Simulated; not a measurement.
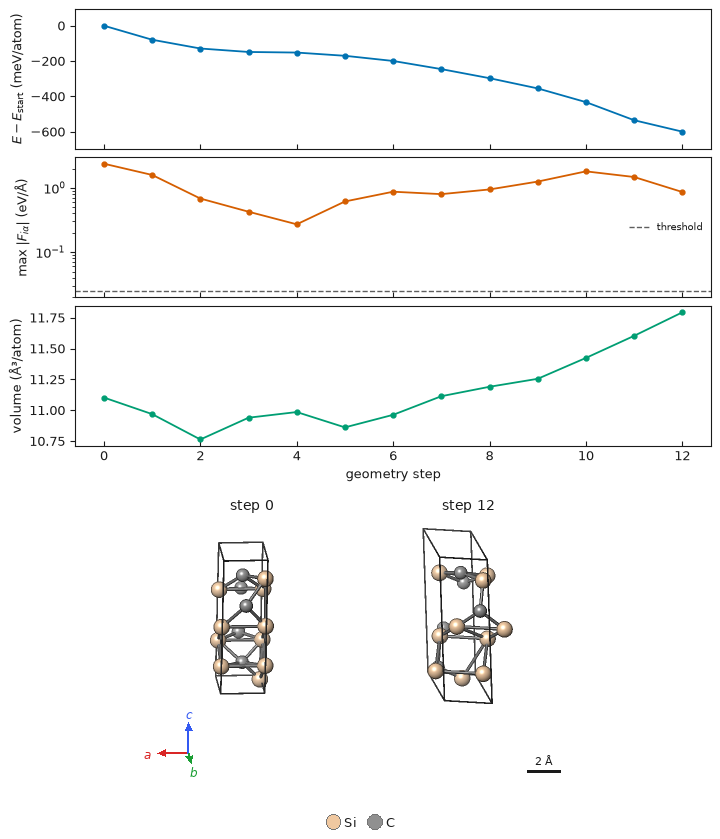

First and last geometry of a relaxation of a crystal of Si₃C₂ (a generated structure, set up in P1) (coarse preliminary run), with the history of the run. Style: ball-and-stick. Shown: the cell of the calculation, from a free direction.

Method: DFT PBE, scalar-relativistic, plane waves, PAW. Settings: plane-wave cutoff 420 eV; k-point mesh 8 × 4 × 4; occupations gaussian; smearing width 0.2 eV; no spin polarisation; cell and atoms relaxed; force threshold 0.025 eV/Å; at most 60 steps.

Read the history and describe the run.

Answer. The run was cut off at its time limit before the relaxation converged, so the last structure is only a point on the way. The energy falls by 599 meV per atom in 12 geometry steps. Largest force component: 2.4 eV/Å at the start, 0.86 eV/Å at the end. The pressure goes from 2.00 to −0.64 GPa. The largest move relative to the cell is that of a C atom, 1.39 Å roughly along +a. By element the largest moves are C 1.39 Å, Si 1.17 Å. The volume changes by +6.2 %, with a 2.710 → 2.927 Å (+8.0 %), b unchanged at 4.882 Å, c 8.399 → 8.862 Å (+5.5 %), α 89.0° → 104.8°, β 91.3° → 85.1°, γ 89.3° → 105.5°. Near-neighbour distances that change, for instance: C–Si 2.269 → 4.171 Å, C–Si 1.898 → 3.504 Å, C–Si 2.102 → 3.368 Å, C–Si 2.211 → 3.451 Å. Near contacts open: C–Si (1.90 → 3.50 Å). Bond angles that change, for instance: Si–Si–C 101.9° → 146.7°, Si–C–Si 78.8° → 118.3°, Si–C–Si 125.9° → 86.7°. The space group stays P1 (No. 1). Cost: 9.6 min on 1 thread of Arm Neoverse N1, with other jobs on the host, peak memory 0.5 GiB.
